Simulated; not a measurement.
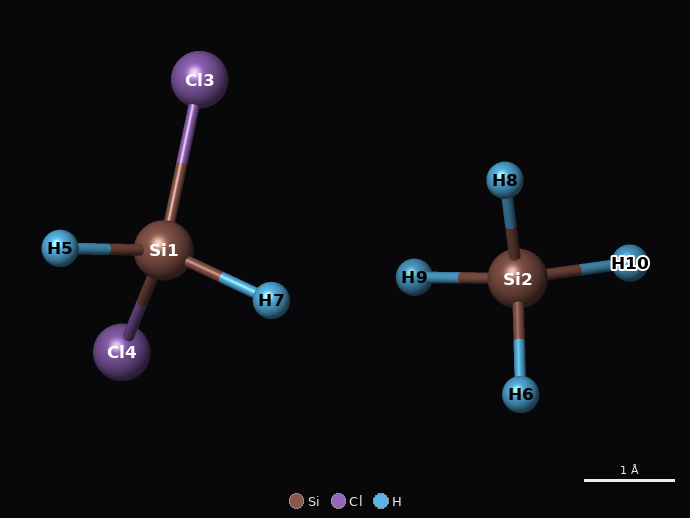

Numbered structure. The computed structure is the end point of a PBE0-D4/def2-TZVP optimisation.

Question: How are the neighbours of atom 1 arranged?

Answer: Si1 has 4 neighbours (Cl3 at 2.04, Cl4 at 2.04, H5 at 1.48, H7 at 1.48 Å); the arrangement is tetrahedral.

Question: How are the neighbours of atom 2 arranged?

Answer: Si2 has 4 neighbours (H6 at 1.49, H8 at 1.48, H9 at 1.48, H10 at 1.48 Å); the arrangement is tetrahedral.

Time and hardware: the PBE0-D4/def2-TZVP run behind this (10 atoms in its input) took 2.1 min of wall time on 4 threads of Arm Neoverse N1. The host was shared, and the program was a development build.
